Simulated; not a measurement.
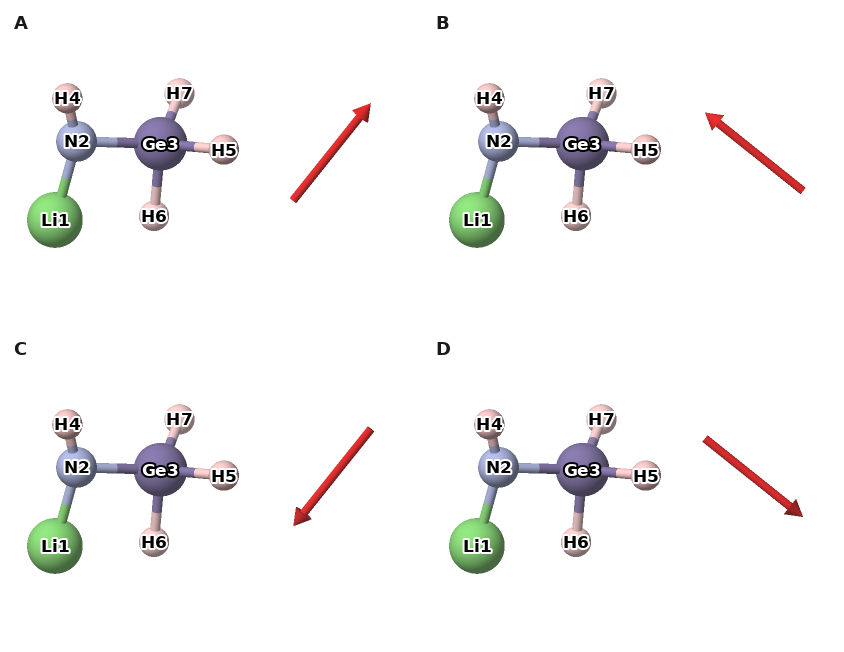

The same molecule four times, each with an arrow. The geometry was computed by an optimisation with PBE-D4/def2-SVP. No frequency run is at hand to confirm it as a minimum. Properties computed with RKS PBE-D4/def2-SVP.

Which arrow points along the dipole moment, from the negative to the positive end?

C. The dipole moment is 3.83 D; it points from the side of H5, H7 to the side of Li1 (the outermost atoms at the two ends).

The run behind this (7 atoms in its input) needed 12 s of wall time on 2 threads of Arm Neoverse V1. The host was shared, so the time is rough. The program was a development build.
